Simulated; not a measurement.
# What a defect does to tunnelling through Ag/AlN/Ag, part 2 of 6

Aim: how do point defects in the barrier change the conductance of Ag/AlN/Ag? Both electrodes are Ag fcc(001) sqrt2 x sqrt2; the barrier is AlN rock salt(001) sqrt2 x sqrt2 (non-polar). In the first transport cell, after relaxation, the nearest pair of electrode and barrier is Ag–N at 2.57 Å, along the normal, at the lower face and Ag–N at 2.57 Å, along the normal, at the upper one. The defect repeats every 4.2 Å in its plane, so the defects form a dense ordered sheet. All share a net of side 4.15 Å, which strains the lower electrode by +0.0 % and the barrier by +2.0 %, against typed lattice constants near PBE's. The first steps treat the bulk electrodes alone.

PBE DFT, plane waves, PAW files (the session's first sound run).

So far: Starting point; Layer spacing of the electrode.

### 3. Relaxation, 32 atoms, spin none, start network

System of this step: Ag/AlN/Ag. The cell holds 32 atoms: 16 Ag, 8 N and 8 Al. Cell: a = 4.150 Å, b = 4.150 Å, c = 38.891 Å, α = 90.0°, β = 90.0°, γ = 90.0°. Vacuum lies along c.

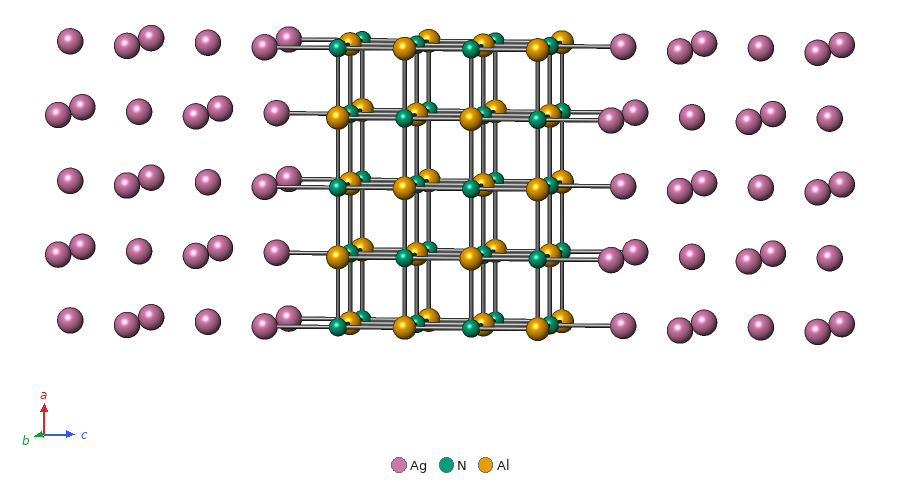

The cell of this step (silver pink, nitrogen teal, aluminium orange). 2×1×1 cells are drawn. Some periodic images of atoms are drawn too.

Tunnelling depends exponentially on distance, so the interfaces are relaxed first. A short slab in vacuum serves: only the barrier and the layers next to it are taken over, and later cells can add or drop layers in the barrier's middle. The dipole correction removes the field that unlike faces would set up across the vacuum.

File input.yaml:

```yaml
crystal:
  lattice:
    - [4.15, 0.0, 0.0]
    - [0.0, 4.15, 0.0]
    - [0.0, 0.0, 38.891]
  atoms:
    - { symbol: Ag, position: [0.5, 0.0, 0.205703119] }
    - { symbol: Ag, position: [0.0, 0.5, 0.205703119] }
    - { symbol: Ag, position: [0.0, 0.0, 0.2590573655] }
    - { symbol: Ag, position: [0.5, 0.5, 0.2590573655] }
    - { symbol: Ag, position: [0.5, 0.0, 0.3124116119] }
    - { symbol: Ag, position: [0.0, 0.5, 0.3124116119] }
    - { symbol: Ag, position: [0.0, 0.0, 0.3657658584] }
    - { symbol: Ag, position: [0.5, 0.5, 0.3657658584] }
    - { symbol: "N", position: [0.0, 0.0, 0.422591345] }
    - { symbol: "N", position: [0.5, 0.5, 0.422591345] }
    - { symbol: Al, position: [0.5, 0.0, 0.422591345] }
    - { symbol: Al, position: [0.0, 0.5, 0.422591345] }
    - { symbol: "N", position: [0.5, 0.0, 0.474197115] }
    - { symbol: "N", position: [0.0, 0.5, 0.474197115] }
    - { symbol: Al, position: [0.0, 0.0, 0.474197115] }
    - { symbol: Al, position: [0.5, 0.5, 0.474197115] }
    - { symbol: "N", position: [0.0, 0.0, 0.525802885] }
    - { symbol: "N", position: [0.5, 0.5, 0.525802885] }
    - { symbol: Al, position: [0.5, 0.0, 0.525802885] }
    - { symbol: Al, position: [0.0, 0.5, 0.525802885] }
    - { symbol: "N", position: [0.5, 0.0, 0.577408655] }
    - { symbol: "N", position: [0.0, 0.5, 0.577408655] }
    - { symbol: Al, position: [0.0, 0.0, 0.577408655] }
    - { symbol: Al, position: [0.5, 0.5, 0.577408655] }
    - { symbol: Ag, position: [0.5, 0.0, 0.6342341416] }
    - { symbol: Ag, position: [0.0, 0.5, 0.6342341416] }
    - { symbol: Ag, position: [0.0, 0.0, 0.6875883881] }
    - { symbol: Ag, position: [0.5, 0.5, 0.6875883881] }
    - { symbol: Ag, position: [0.5, 0.0, 0.7409426345] }
    - { symbol: Ag, position: [0.0, 0.5, 0.7409426345] }
    - { symbol: Ag, position: [0.0, 0.0, 0.794296881] }
    - { symbol: Ag, position: [0.5, 0.5, 0.794296881] }
kpoints:
  mp_grid: { grid: [6, 6, 1] }
scf:
  occupations: { method: fermi_dirac, width: 0.1 }
  max_iter: 150
hamiltonian:
  xc: pbe
efield:
  axis: 3
  dipole_correction: true
relax:
  f_tol: 0.04
  max_steps: 60
output:
  forces: true
```

The run is started by

```
$ dft run input.yaml --threads 8 --pin off --max-ram 40960MiB --backend cuda --events-out ev --progress --plain --runs-dir out
```

Numbers of over 12 decimals in the logs are rounded to 6 here.

The log of the run:

```text
[...]
concurrent solve slots: 5 of 8 are kept, ahead of what memory takes: no pass of the eigensolver takes more rounds on 5
[...]
Crystal: 32 atoms, lattice volume = 669.800 Å³
Basis set: ecut = 420 eV, 13025 PW (Γ), exchange–correlation on 60×60×540 points (8 copies of the dense FFT grid, shifted against one another)
Bands: 221, of which v1, the nominal top of the filled ones, is band 184 counted from 1 (183 counted from 0)
Symmetry: 16 space group operations
k-points: 10 of 36
[...]
SCF iter   1: F=—  HF=-128833.595942 eV  |F-HF|=—  |Δ(HF+E_count)|=         —  Δρ=2.92e-3  dr2=1.02e0  ethr=1.77e-3  p=-0.000 e·Å  D=-1.62e-13 V/Å  ΔV_dip=0.00 eV  dr2_dipole=1.68e-10  V_vac-E_F(+/−)=4.06/4.06 eV  ⟨swp⟩=7.8  Hψ=9099  notcnv=0  defer=111
efield: sawtooth ramp at fractional position 0.9500 (placed from the atoms, in the widest stretch of the axis that holds none; the zero of the levels goes with the place), width 0.1000; the density the first Hamiltonian is built on has a dipole p = -0.000 e·Å; the dipole correction subtracts the counter field D = -1.62e-13 V/Å, which shifts the + side's vacuum level by +0.00 eV against the − side's; the planar-averaged density in the ramp window peaks in size at 3.0e-5 e/Å³
[...]
SCF iter   2: F=—  HF=-128833.598927 eV  |F-HF|=—  |Δ(HF+E_count)|=   2.98e-3  Δρ=2.91e-3  dr2=1.22e-1  ethr=2.78e-4  p=-0.000 e·Å  D=-8.51e-6 V/Å  ΔV_dip=0.00 eV  dr2_dipole=1.93e-7  V_vac-E_F(+/−)=4.25/4.25 eV  ⟨swp⟩=2.2  Hψ=3277  notcnv=0  defer=212
[...]
SCF iter   6: F=-128833.584062 eV  HF=-128833.584064 eV  |F-HF|=1.67e-6  |Δ(HF+E_count)|=   9.58e-6  Δρ=2.11e-5  dr2=3.77e-6  ethr=1.09e-8  p=-0.000 e·Å  D=-8.38e-8 V/Å  ΔV_dip=0.00 eV  dr2_dipole=8.04e-10  V_vac-E_F(+/−)=4.22/4.22 eV  ⟨swp⟩=4.1  Hψ=7002  notcnv=0
SCF 1 converged in 6 iterations: F = -128833.584062 eV  dr2 = 3.77e-6
[...]
relax step   1: F+E_penalty+E_count = -128833.58406214 eV  Δ(F+E_penalty+E_count) = +0.000e0 eV  max|allowed force component| = 1.396e0 eV/Å  Δτ_max = 0.0000 Å  (6 SCF iters, dr2 threshold 4.00e-5 eV, accepted)
[...]
SCF 2 converged in 6 iterations: F = -128834.120479 eV  dr2 = 8.62e-6
relax step   2: F+E_penalty+E_count = -128834.12047928 eV  Δ(F+E_penalty+E_count) = -5.364e-1 eV  max|allowed force component| = 4.979e-1 eV/Å  Δτ_max = 0.1454 Å  (6 SCF iters, dr2 threshold 1.00e-4 eV, accepted)
[...]
SCF 3 converged in 7 iterations: F = -128834.199931 eV  dr2 = 1.86e-6
relax step   3: F+E_penalty+E_count = -128834.19993053 eV  Δ(F+E_penalty+E_count) = -7.945e-2 eV  max|allowed force component| = 8.367e-1 eV/Å  Δτ_max = 0.1598 Å  (7 SCF iters, dr2 threshold 1.55e-5 eV, accepted)
[...]
relax step   4: F+E_penalty+E_count = -128834.32741219 eV  Δ(F+E_penalty+E_count) = -1.275e-1 eV  max|allowed force component| = 6.523e-2 eV/Å  Δτ_max = 0.0778 Å  (6 SCF iters, dr2 threshold 8.91e-5 eV, accepted)
[...]
relax step   5: F+E_penalty+E_count = -128834.32829610 eV  Δ(F+E_penalty+E_count) = -8.839e-4 eV  max|allowed force component| = 5.133e-2 eV/Å  Δτ_max = 0.0130 Å  (7 SCF iters, accepted)
[...]
SCF 6 converged in 7 iterations: F = -128834.328816 eV  dr2 = 5.18e-9
relax step   6: F+E_penalty+E_count = -128834.32881648 eV  Δ(F+E_penalty+E_count) = -5.204e-4 eV  max|allowed force component| = 1.207e-3 eV/Å  Δτ_max = 0.0030 Å  (7 SCF iters, accepted)
SCF converged after 7 iterations
[...]
E_nonlocal   = 1715.780601
  E_hartree    = 211498.965072
  E_xc         = -3764.658668
  E_vxc        = -4612.268326  (∫ρ·V_xc dr)
  E_paw        = -67191.262187  (= ΣΔE_a)
  E_vpaw       = -6771.689058  (= ΣTr[D̂ρ^β])
  E_aug_tail   = 0.005991  (compensation charges beyond the density's cutoff)
  E_efield     = 0.000000  (sawtooth field / dipole correction)
  E_vefield    = -0.000000  (∫n·V_field dr)
  E_ewald      = 148739.616883
  E_smearing   = -0.185987  (= −TS)
  E_closure    = 0.000000  (closes the sum)
  Σ components = -128834.328816   (vs F -128834.328816, Δ=0.00e0)
--- Forces (eV/Å), atoms counted from 1 ---
  atom   1  Ag     0.00000000     0.00000000    -0.00033684
  atom   2  Ag     0.00000000    -0.00000000    -0.00033684
  atom   3  Ag     0.00000000     0.00000000    -0.00107643
  atom   4  Ag     0.00000000     0.00000000    -0.00107643
  atom   5  Ag    -0.00000000    -0.00000000    -0.00018891
  atom   6  Ag    -0.00000000     0.00000000    -0.00018891
  atom   7  Ag     0.00000000     0.00000000     0.00019174
  atom   8  Ag     0.00000000     0.00000000     0.00019174
  atom   9  N     -0.00000000     0.00000000    -0.00097001
  atom  10  N     -0.00000000     0.00000000    -0.00097001
  atom  11  Al    -0.00000000     0.00000000    -0.00036663
  atom  12  Al     0.00000000     0.00000000    -0.00036663
  atom  13  N     -0.00000000    -0.00000000     0.00069362
  atom  14  N     -0.00000000    -0.00000000     0.00069362
  atom  15  Al    -0.00000000     0.00000000     0.00120699
  atom  16  Al    -0.00000000     0.00000000     0.00120699
  atom  17  N     -0.00000000     0.00000000    -0.00069906
  atom  18  N     -0.00000000     0.00000000    -0.00069906
  atom  19  Al    -0.00000000     0.00000000    -0.00120344
  atom  20  Al    -0.00000000     0.00000000    -0.00120344
  atom  21  N     -0.00000000    -0.00000000     0.00097936
  atom  22  N     -0.00000000    -0.00000000     0.00097936
  atom  23  Al    -0.00000000     0.00000000     0.00035960
  atom  24  Al    -0.00000000    -0.00000000     0.00035960
  atom  25  Ag     0.00000000     0.00000000    -0.00019257
  atom  26  Ag     0.00000000     0.00000000    -0.00019257
  atom  27  Ag    -0.00000000    -0.00000000     0.00018860
  atom  28  Ag    -0.00000000    -0.00000000     0.00018860
  atom  29  Ag     0.00000000    -0.00000000     0.00107662
  atom  30  Ag     0.00000000    -0.00000000     0.00107662
  atom  31  Ag    -0.00000000     0.00000000     0.00033684
  atom  32  Ag    -0.00000000     0.00000000     0.00033684
  max |Σ_I F_I| component: 1.01e-6 eV/Å
--- Relaxed structure (6 steps of the walk, 6 accepted, 0 SCFs on fresh bases) ---
  F+E_penalty+E_count = -128834.32881648 eV   max|allowed force component| = 1.207e-3 eV/Å
  atoms:
    - { symbol: Ag, position: [0.5, 0, 0.198233] }
    - { symbol: Ag, position: [0, 0.5, 0.198233] }
    - { symbol: Ag, position: [0, 0, 0.250376] }
    - { symbol: Ag, position: [0.5, 0.5, 0.250376] }
    - { symbol: Ag, position: [0.5, 0, 0.303838] }
    - { symbol: Ag, position: [0, 0.5, 0.303838] }
    - { symbol: Ag, position: [0, 0, 0.356093] }
    - { symbol: Ag, position: [0.5, 0.5, 0.356093] }
    - { symbol: N, position: [0, 0, 0.422208] }
    - { symbol: N, position: [0.5, 0.5, 0.422208] }
    - { symbol: Al, position: [0.5, 0, 0.422516] }
    - { symbol: Al, position: [0, 0.5, 0.422516] }
    - { symbol: N, position: [0.5, 0, 0.474199] }
    - { symbol: N, position: [0, 0.5, 0.474199] }
    - { symbol: Al, position: [0, 0, 0.474192] }
    - { symbol: Al, position: [0.5, 0.5, 0.474192] }
    - { symbol: N, position: [0, 0, 0.525801] }
    - { symbol: N, position: [0.5, 0.5, 0.525801] }
    - { symbol: Al, position: [0.5, 0, 0.525808] }
    - { symbol: Al, position: [0, 0.5, 0.525808] }
    - { symbol: N, position: [0.5, 0, 0.577792] }
    - { symbol: N, position: [0, 0.5, 0.577792] }
    - { symbol: Al, position: [0, 0, 0.577484] }
    - { symbol: Al, position: [0.5, 0.5, 0.577484] }
    - { symbol: Ag, position: [0.5, 0, 0.643907] }
    - { symbol: Ag, position: [0, 0.5, 0.643907] }
    - { symbol: Ag, position: [0, 0, 0.696162] }
    - { symbol: Ag, position: [0.5, 0.5, 0.696162] }
    - { symbol: Ag, position: [0.5, 0, 0.749624] }
    - { symbol: Ag, position: [0, 0.5, 0.749624] }
    - { symbol: Ag, position: [0, 0, 0.801767] }
    - { symbol: Ag, position: [0.5, 0.5, 0.801767] }
```

Run time: 5 s. Hardware: 1 × NVIDIA GB200 with 8 threads of Arm Neoverse V2, shared host; peak memory 1.3 GiB; 13 s of CPU time.

Step by step:

| step | energy less that of the first step (eV) | largest force component (eV/Å) |
| --- | --- | --- |
| 1 | 0.0000 | 1.3958 |
| 2 | -0.5364 | 0.4979 |
| 3 | -0.6159 | 0.8367 |
| 4 | -0.7434 | 0.0652 |
| 5 | -0.7442 | 0.0513 |
| 6 | -0.7448 | 0.0012 |

Forces are held to the 16 operations that the run works with; a distortion that breaks them can't arise in this run.

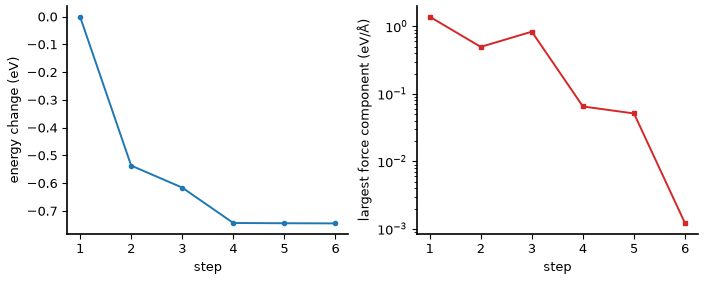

Energy and largest force along the relaxation.

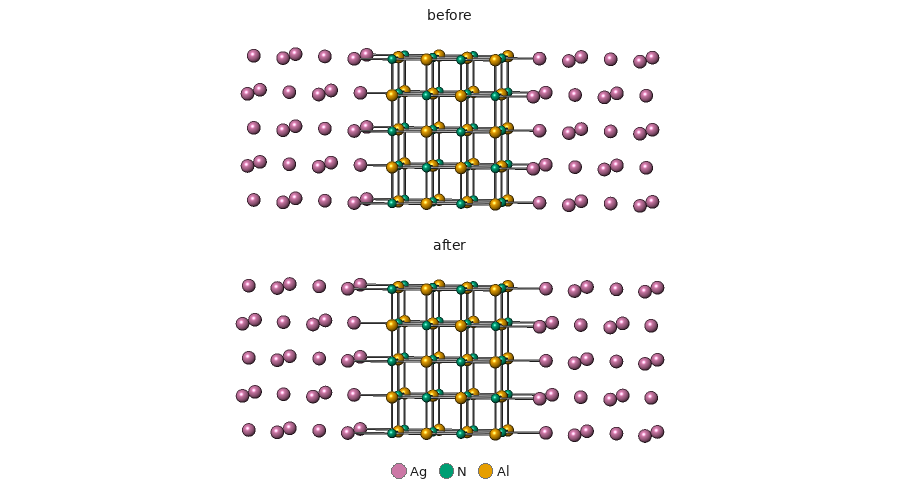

The structure before and after the relaxation, drawn at the same scale.

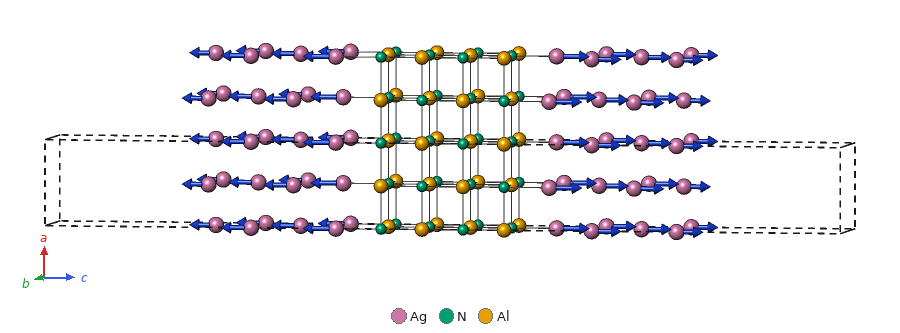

Displacements in the relaxation, exaggerated; the longest in the cell stands for 0.38 Å. 2×1×1 cells are drawn. Some periodic images of atoms are drawn too.

The atoms that moved most (Å):

```
atom     dx     dy      dz  length
Ag25  0.000  0.000   0.376   0.376
Ag26  0.000  0.000   0.376   0.376
 Ag7  0.000  0.000  -0.376   0.376
 Ag8  0.000  0.000  -0.376   0.376
Ag30  0.000  0.000   0.338   0.338
Ag29  0.000  0.000   0.338   0.338
 Ag4  0.000  0.000  -0.338   0.338
 Ag3  0.000  0.000  -0.338   0.338
```

Numbers from this step:

```yaml
free_energy: -128834.3288 eV
fermi_energy: 8.128 eV
work_function_upper_face: 4.129 eV
work_function_lower_face: 4.129 eV
dipole_along_the_normal: 4.90e-6 e·Å
dipole_field: 1.32e-6 V/Å
```

The largest force component on a free atom ends at 0.0012 eV/Å. The work functions of the outer faces are 4.13 and 4.13 eV.

(Continued in part 3 of 6.)

[Logs are printed without paths, hosts, clocks, repeated set-up lines and the standing remarks that a program may print on its own settings, such as how far it seeks lower states.]

[Hosts, paths, dates, database ids (printed as entryN), source tags and the programs' standing remarks are cut or masked in the printed files.]
